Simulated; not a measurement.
**Geometry relaxation, with input and output: S (part 1 of 3)**

The run: geometry relaxation of S (P6₃/mmc, 2 atoms in the cell). Method and program: DFT, PBE, PAW with the program's default frozen-core files, scalar-relativistic, no spin polarisation.

The structure was built on a prototype by a generator; it need not be a known phase. Its volume is 0.51 times that of the source entry. It belongs to a series of runs on one base structure; here: hcp relaxed under pressure, PAW files. Figures and captions count atoms from 1; the log counts them from 0 in places.

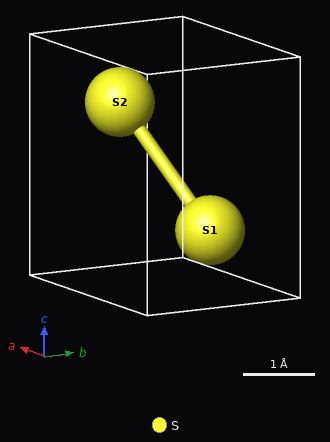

**Figure 1.** The input geometry (ball-and-stick view of the cell of the calculation, seen at an oblique angle; atoms are numbered from 1 in the order of the input). Near neighbours in the crystal (not all of them lie inside the picture): S has 12 S at 2.25 to 2.26 Å.

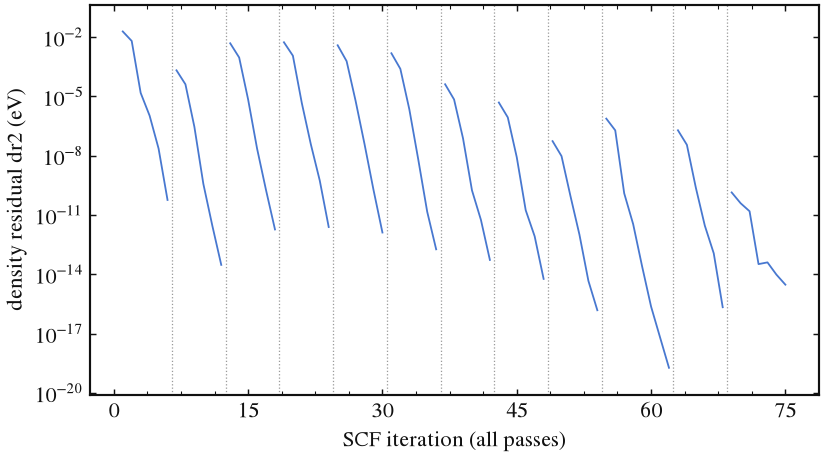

**Figure 2.** Convergence of the self-consistent field: density residual dr2 against the SCF iteration. The dotted lines part the SCF passes of the relaxation: geometry steps, rejected trials and re-solves on a re-selected basis. The 12 passes take 6 to 8 iterations each, 75 in all.

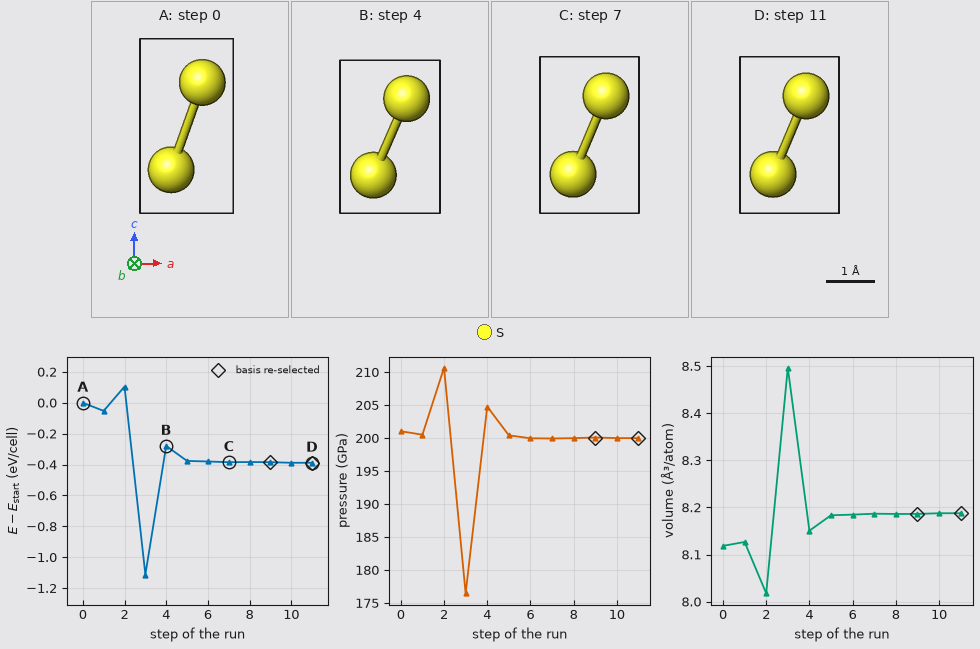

**Figure 3.** Frames of the relaxation (ball-and-stick view of the cell of the calculation, along the b axis) above the curves, on which the letters mark them (the first geometry is step 0 here and step 1 in the log).

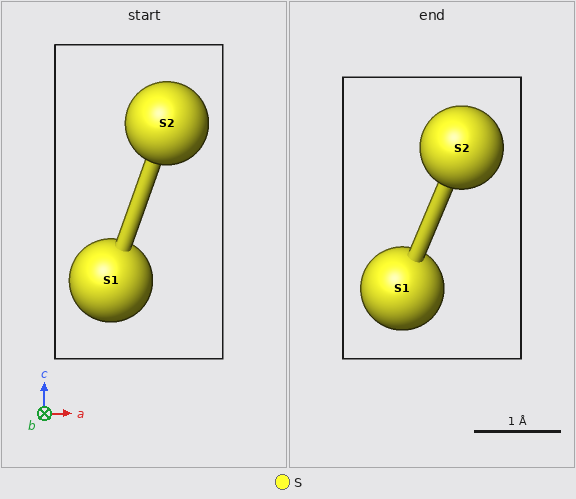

**Figure 4.** Before (left) and after (right) the relaxation, at one scale (ball-and-stick view of the cell of the calculation, along the b axis). The energy falls by 0.388 eV per cell of the calculation in 9 geometry steps. All forces vanish by symmetry, so only the cell relaxes. The pressure goes from 201.05 to 200.00 GPa. 1 further SCF at an unchanged geometry re-selected the plane-wave basis for the new cell. No atom moves by more than 0.005 Å relative to the cell. The volume changes by +0.9 %, with a = b 2.262 → 2.398 Å (+6.0 %), c 3.664 → 3.287 Å (−10.3 %). Among the contacts that change: S1–S1 2.262 → 2.398 Å, S1–S2 2.250 → 2.149 Å. The space group stays P6_3/mmc (No. 194). The energy change given includes the shifts at the re-selections in mid-walk, which come without any move. A last SCF at the same geometry on a re-selected plane-wave basis shifts the energy by next to nothing (0.0 meV per cell of the calculation). (Atoms are counted from 1 in the order of the input.)

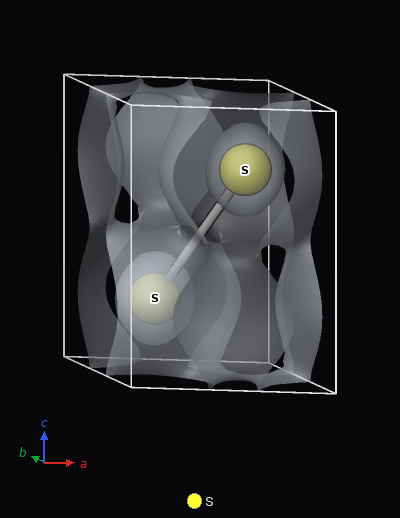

**Figure 5.** Isosurface of the electron localisation function at 0.55 (grey), seen slightly off an axis. Only the valence region is drawn (cores and ρ < 0.01 e/Å³ removed). Sticks mark near contacts. The outline is the cell set on symmetry axes. Profiles from the grid: S–S (2.15 Å): the ELF peaks at about 0.75 between the atoms (localised, shared-pair bonding). S–S (2.40 Å): the ELF peaks at about 0.75 between the atoms. The fields are those of the smooth PAW valence density.

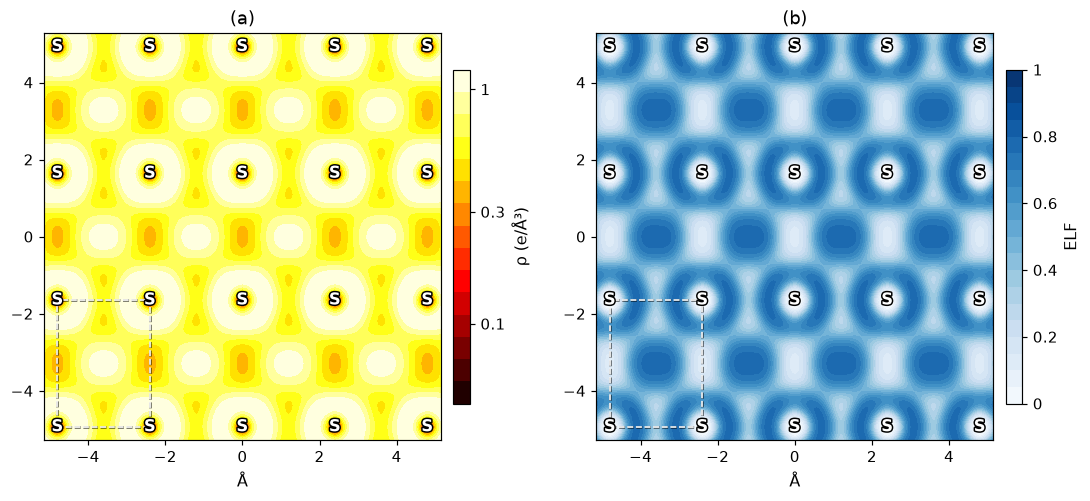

**Figure 6.** (a) valence charge density (pseudo); (b) ELF on the (100) plane of the conventional cell. S–S (2.40 Å): ρ at the midpoint is about 0.54 e/Å³; the ELF peaks at about 0.75 between the atoms. Away from the nuclei the density in this plane falls to 0.37 e/Å³ at its lowest.

These pictures come from the run below.

Input file:
```yaml
crystal:
  lattice:
    - [2.261967717, 0.0, 0.0]
    - [-1.1309838585, 1.9589215054, 0.0]
    - [0.0, 0.0, 3.6643877015]
  atoms:
    - { symbol: S, position: [0.3333333333, 0.6666666667, 0.25] }
    - { symbol: S, position: [0.6666666667, 0.3333333333, 0.75] }
kpoints:
  mp_grid: { grid: [19, 19, 10] }
scf:
  occupations: { method: fermi_dirac, width: 0.08 }
hamiltonian:
  xc: pbe
  pseudopotentials: { kind: paw }
output:
  forces: true
  stress: true
  eigenvalues: true
  write_density: true
  write_potential: true
  elf: true
  volumetric_format: npy
relax:
  f_tol: 0.005
  max_steps: 40
  cell: { p_target: 200.0, stress_tol: 0.1 }
```

Run as:
```bash
dft run input.yaml --threads 1 --pin off --max-ram 3584MiB --backend cpu --events-out ev --progress --plain --runs-dir out
```

Log:
```
Engine: dft, x86_64-unknown-linux-gnu
Pseudopotentials: kind: paw
Pseudopotential: S, paw, valence charge 6, recommended cutoff 420 eV (normal), S.paw
Functional definition: PBE
  parameter kappa = 0.804
  parameter beta = 0.06672455060314922
  exchange = pbe_x(kappa = kappa, mu = beta*pi^2/3)
  correlation = pbe_c(beta = beta)
Crystal: 2 atoms, lattice volume = 16.237 Å³
Basis set: ecut = 420 eV, 313 PW (Γ), exchange–correlation on 32×32×50 points (8 copies of the dense FFT grid, shifted against one another)
Bands: 10, of which v1, the nominal top of the filled ones, is band 6 counted from 1 (5 counted from 0)
Symmetry: 24 space group operations
Space group: P63/mmc (ITA 194), of the structure as read, at distance tolerance 2.5e-5 Å
k-points: 240 of 3610
Non-local potential: S, projectors of the file, l = 0: 2, l = 1: 2, l = 2: 2
PAW form: soft (Blöchl's): semilocal exchange-correlation on the pseudo side does not see the compensation charge
PAW one-centre angular grid: S, 110 points (default); XC on 64 Gauss nodes
Initial density: superposition of atomic densities (neutral atoms: chi_scale 0, normalization atom), corrected by the library's trained network
Initial wavefunctions: pseudopotential atomic-orbital guess
Functional: x = pbe(κ = 0.804, μ = 0.2195149727645171), c = pbe(β = 0.06672455060314922)
SCF iter   1: F=—  HF=-1795.976407 eV  |F-HF|=—  |Δ(HF+E_count)|=         —  Δρ=1.63e-2  dr2=1.94e-2  ethr=1.77e-3  ⟨swp⟩=5.0  Hψ=16926  notcnv=0
preconditioner: auto → none  [metal: Δε(μ)=0.039 eV  Ē_g=15.957 eV  σ=0.080 eV  W_gap=0.12  n_scr=2 (ndim 8)  ℏωp=31.9 eV  f_vac=0.000  D(μ)=0.55/eV (n_scr^D=2)  sad-step TF]
SCF iter   2: F=—  HF=-1795.956384 eV  |F-HF|=—  |Δ(HF+E_count)|=   2.00e-2  Δρ=9.33e-3  dr2=6.40e-3  ethr=1.62e-4  ⟨swp⟩=1.0  Hψ=4328  notcnv=0
SCF iter   3: F=—  HF=-1795.956964 eV  |F-HF|=—  |Δ(HF+E_count)|=   5.79e-4  Δρ=3.88e-4  dr2=1.51e-5  ethr=5.33e-5  ⟨swp⟩=2.0  Hψ=3738  notcnv=0
SCF iter   4: F=—  HF=-1795.956994 eV  |F-HF|=—  |Δ(HF+E_count)|=   3.03e-5  Δρ=9.90e-5  dr2=1.06e-6  ethr=1.26e-7  ⟨swp⟩=2.4  Hψ=3722  notcnv=0
iter 5 did not close the SCF: its close was put off for the readings that it lacked (scf_convergence_deferred on its scf_iter line)
SCF iter   5: F=-1795.956993 eV  HF=-1795.956993 eV  |F-HF|=1.37e-8  |Δ(HF+E_count)|=   4.85e-7  Δρ=1.51e-5  dr2=2.31e-8  ethr=8.87e-9  ⟨swp⟩=2.1  Hψ=3744  notcnv=0
SCF iter   6: F=-1795.956993 eV  HF=-1795.956993 eV  |F-HF|=5.91e-12  |Δ(HF+E_count)|=   1.04e-8  Δρ=8.77e-7  dr2=5.78e-11  ethr=1.92e-10  ⟨swp⟩=4.9  Hψ=12329  notcnv=0
SCF 1 converged in 6 iterations: F = -1795.956993 eV  dr2 = 5.78e-11
  greatest PAW one-centre occupation: 0.903 electrons in one spin orbital (limit 2), on the S atom at site 1 (counted from 0), in its partial waves of l = 0
relax step   1: F+E_penalty+E_count = -1795.95699333 eV  Δ(F+E_penalty+E_count) = +0.000e0 eV  max|allowed force component| = 5.002e-17 eV/Å  Δτ_max = 0.0000 Å  P = +201.046 GPa  Ω = 16.237 Å³  (6 SCF iters, accepted)
Crystal: 2 atoms, lattice volume = 16.253 Å³
Initial density: handed on by an earlier stage of this run
Initial wavefunctions: those handed on with the density
iter 1 solved again at ethr=1.69e-6 eV; its pass at ethr=3.10e-3 eV (dr2=2.03e-4 eV) is discarded
SCF iter   1: F=—  HF=-1796.009641 eV  |F-HF|=—  |Δ(HF+E_count)|=         —  Δρ=1.75e-3  dr2=2.10e-4  ethr=1.69e-6  ⟨swp⟩=1.9  Hψ=18958  notcnv=0
preconditioner: auto → none  [metal: Δε(μ)=0.016 eV  Ē_g=15.932 eV  σ=0.080 eV  W_gap=0.05  n_scr=2 (ndim 8)  ℏωp=31.9 eV  f_vac=0.000  D(μ)=0.68/eV (n_scr^D=2)]
SCF iter   2: F=—  HF=-1796.009621 eV  |F-HF|=—  |Δ(HF+E_count)|=   2.07e-5  Δρ=8.57e-4  dr2=4.11e-5  ethr=1.69e-6  ⟨swp⟩=1.0  Hψ=2400  notcnv=0
SCF iter   3: F=—  HF=-1796.009644 eV  |F-HF|=—  |Δ(HF+E_count)|=   2.34e-5  Δρ=8.24e-5  dr2=2.88e-7  ethr=3.42e-7  ⟨swp⟩=1.0  Hψ=2410  notcnv=0
iter 4 did not close the SCF: its close was put off for the readings that it lacked (scf_convergence_deferred on its scf_iter line)
SCF iter   4: F=-1796.009644 eV  HF=-1796.009644 eV  |F-HF|=4.77e-11  |Δ(HF+E_count)|=   8.95e-8  Δρ=2.55e-6  dr2=3.77e-10  ethr=2.40e-9  ⟨swp⟩=2.1  Hψ=3568  notcnv=0
iter 5 did not close the SCF: its close was put off for the readings that it lacked (scf_convergence_deferred on its scf_iter line)
SCF iter   5: F=-1796.009644 eV  HF=-1796.009644 eV  |F-HF|=4.55e-12  |Δ(HF+E_count)|=  3.91e-11  Δρ=3.41e-7  dr2=2.92e-12  ethr=3.14e-12  ⟨swp⟩=2.4  Hψ=3852  notcnv=0
SCF iter   6: F=-1796.009644 eV  HF=-1796.009644 eV  |F-HF|=4.55e-13  |Δ(HF+E_count)|=  4.09e-12  Δρ=1.97e-8  dr2=3.00e-14  ethr=1.00e-12  ⟨swp⟩=3.0  Hψ=8617  notcnv=0
SCF 2 converged in 6 iterations: F = -1796.009644 eV  dr2 = 3.00e-14
relax step   2: F+E_penalty+E_count = -1796.00964411 eV  Δ(F+E_penalty+E_count) = -5.265e-2 eV  max|allowed force component| = 9.252e-17 eV/Å  Δτ_max = 0.0000 Å  P = +200.519 GPa  Ω = 16.253 Å³  energy of the carried Pulay correction = -2.251e-5 eV  (6 SCF iters, dr2 threshold 2.00e-7 eV, accepted)
Crystal: 2 atoms, lattice volume = 16.036 Å³
Basis set: ecut = 420 eV, 299 PW (Γ), exchange–correlation on 32×32×50 points (8 copies of the dense FFT grid, shifted against one another)
iter 1 solved again at ethr=3.84e-5 eV; its pass at ethr=3.10e-3 eV (dr2=4.61e-3 eV) is discarded
SCF iter   1: F=—  HF=-1795.852805 eV  |F-HF|=—  |Δ(HF+E_count)|=         —  Δρ=8.33e-3  dr2=4.89e-3  ethr=3.84e-5  ⟨swp⟩=1.1  Hψ=19841  notcnv=0
preconditioner: auto → none  [metal: Δε(μ)=0.007 eV  Ē_g=16.085 eV  σ=0.080 eV  W_gap=0.02  n_scr=2 (ndim 8)  ℏωp=32.1 eV  f_vac=0.000  D(μ)=0.57/eV (n_scr^D=2)]
SCF iter   2: F=—  HF=-1795.852132 eV  |F-HF|=—  |Δ(HF+E_count)|=   6.73e-4  Δρ=3.99e-3  dr2=9.31e-4  ethr=3.84e-5  ⟨swp⟩=1.0  Hψ=2400  notcnv=0
SCF iter   3: F=—  HF=-1795.852106 eV  |F-HF|=—  |Δ(HF+E_count)|=   2.58e-5  Δρ=4.00e-4  dr2=7.03e-6  ethr=7.76e-6  ⟨swp⟩=1.0  Hψ=2402  notcnv=0
SCF iter   4: F=—  HF=-1795.852125 eV  |F-HF|=—  |Δ(HF+E_count)|=   1.86e-5  Δρ=1.88e-5  dr2=2.30e-8  ethr=5.85e-8  ⟨swp⟩=2.0  Hψ=3581  notcnv=0
iter 5 did not close the SCF: its close was put off for the readings that it lacked (scf_convergence_deferred on its scf_iter line)
SCF iter   5: F=-1795.852125 eV  HF=-1795.852125 eV  |F-HF|=1.06e-10  |Δ(HF+E_count)|=   4.17e-9  Δρ=2.35e-6  dr2=1.82e-10  ethr=1.92e-10  ⟨swp⟩=2.3  Hψ=3808  notcnv=0
SCF iter   6: F=-1795.852125 eV  HF=-1795.852125 eV  |F-HF|=0.00e0  |Δ(HF+E_count)|=  1.23e-10  Δρ=1.70e-7  dr2=1.86e-12  ethr=1.51e-12  ⟨swp⟩=3.1  Hψ=10091  notcnv=0
SCF 3 converged in 6 iterations: F = -1795.852125 eV  dr2 = 1.86e-12
  greatest PAW one-centre occupation: 0.900 electrons in one spin orbital (limit 2), on the S atom at site 1 (counted from 0), in its partial waves of l = 0
relax step   3: F+E_penalty+E_count = -1795.85212468 eV  Δ(F+E_penalty+E_count) = +1.575e-1 eV  max|allowed force component| = 1.110e-16 eV/Å  Δτ_max = 0.0000 Å  P = +210.666 GPa  Ω = 16.036 Å³  energy of the carried Pulay correction = +3.109e-6 eV  (6 SCF iters, dr2 threshold 2.00e-7 eV, accepted)
Crystal: 2 atoms, lattice volume = 16.993 Å³
Basis set: ecut = 420 eV, 305 PW (Γ), exchange–correlation on 32×32×50 points (8 copies of the dense FFT grid, shifted against one another)
iter 1 solved again at ethr=4.39e-5 eV; its pass at ethr=3.10e-3 eV (dr2=5.26e-3 eV) is discarded
```

The run behind this (2 atoms in its input) needed 29 s of wall time on one thread of Intel Xeon Platinum 8488C (Sapphire Rapids), with a peak memory of 0.37 GiB. The host was shared, and the program was a development build.
